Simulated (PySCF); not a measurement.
# C$_{4}$H$_{5}$Cl$_{2}$FSi: what the fields show

| atom | x (Å) | y (Å) | z (Å) |
| --- | --- | --- | --- |
| F | 2.3186 | -1.5086 | -0.9747 |
| Si | 2.0799 | -0.0116 | -0.4235 |
| Cl | 3.1706 | 0.1799 | 1.2458 |
| C | 0.2526 | 0.0853 | -0.0675 |
| C | -0.6025 | 1.0565 | 0.2834 |
| Cl | -0.4207 | 2.7212 | 0.5795 |
| C | -1.8225 | 0.1909 | 0.3375 |
| C | -0.8620 | -0.9519 | -0.0712 |
| H | 2.5600 | 0.8510 | -1.4851 |
| H | -2.5950 | 0.4318 | -0.3897 |
| H | -2.2734 | 0.0884 | 1.3224 |
| H | -1.0620 | -1.3930 | -1.0443 |
| H | -0.7480 | -1.7392 | 0.6697 |

Geometry: GFN2-xTB.

Theory: PBE0/pcSseg-1, SCF density, gas phase, non-relativistic (PySCF).

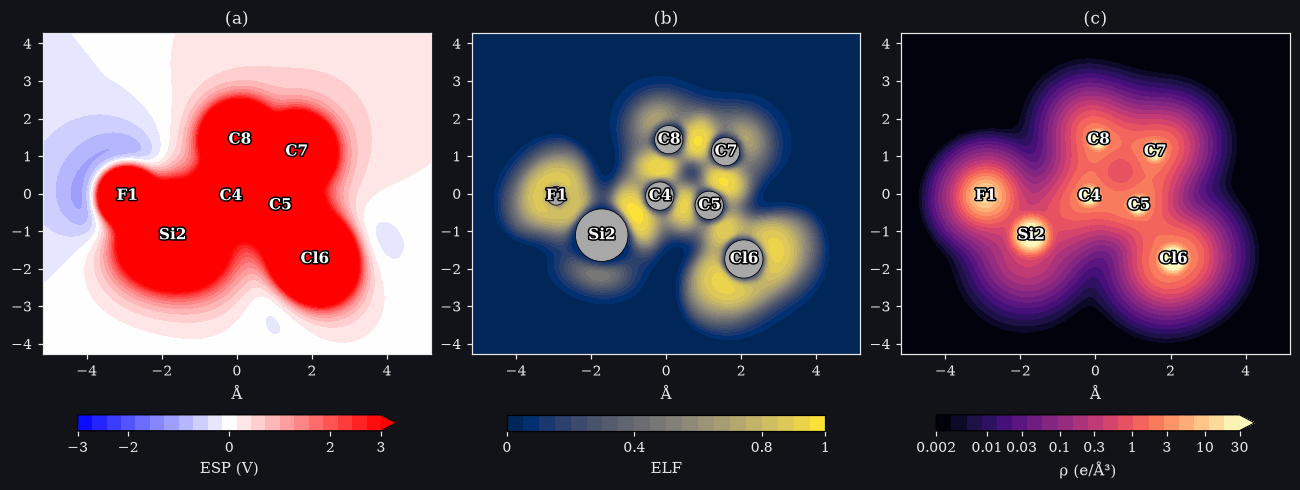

Figure 1. (a) electrostatic potential; (b) electron localisation function; (c) total electron density on the plane of atoms C4, C8 and C7. Grey discs cover the atomic cores in the ELF map.

Question: What does the map show?

Answer:
- The section cuts through F, Si, C and Cl sites.
- C–C (1.34 Å): ρ is about 2.2 e/Å³ halfway; the ELF peaks at about 0.90 between the atoms (a short, multiple covalent bond).
- Si–F (1.61 Å): ρ is about 1.1 e/Å³ halfway; the ELF peaks at about 0.85 in the valence shell of F, 0.5 Å from its nucleus, and is about 0.55 at the midpoint.
- C–Cl (1.70 Å): the density is about 1.5 e/Å³ at the midpoint; the ELF peaks at about 0.90 between the atoms (a covalent bond).
- C–Si (1.86 Å): ρ is about 0.98 e/Å³ halfway; the ELF peaks at about 0.95 between the atoms; a shared electron pair.
- C–C (1.50 Å): ρ is about 1.7 e/Å³ halfway; the ELF peaks at about 0.95 between the atoms (localised, covalent bonding).
- The ELF also peaks beside Cl6 and F1, away from the bonds: lone-pair regions.
- In this plane, outside the dense part of the molecule, the potential is most negative (−1.1 V) near F1.

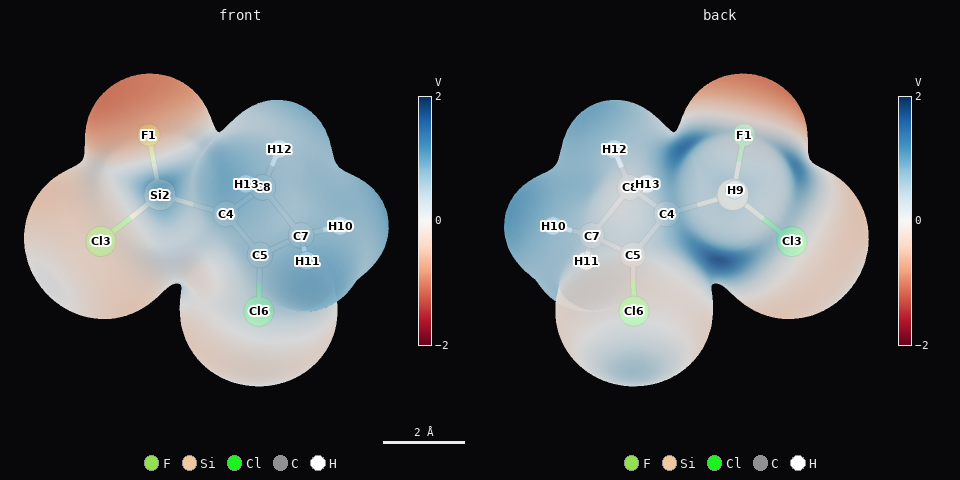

Figure 2. The molecular electrostatic potential painted on the density surface at 0.002 e/bohr³, seen from the front and from behind; the colour scale runs from red (negative) to blue (positive).

Question: Describe the electrostatic potential map.

Answer: The most negative region (about −1.0 V) lies over F1, the most positive (about +1.5 V) over Si2. Cl6 shows a σ-hole: about +0.7 V at the tip opposite its bond, against about −0.2 V on its flanks.

Question: What dipole moment does the calculation give?

Answer: Its dipole moment is 2.30 D.

The PBE0/pcSseg-1 NMR shielding run behind this (13 atoms in its input) took 1.9 min (wall time) on one thread of Intel Xeon at 2.5 GHz, with a peak memory of 0.81 GiB. The host was shared with other jobs, which can slow a run.
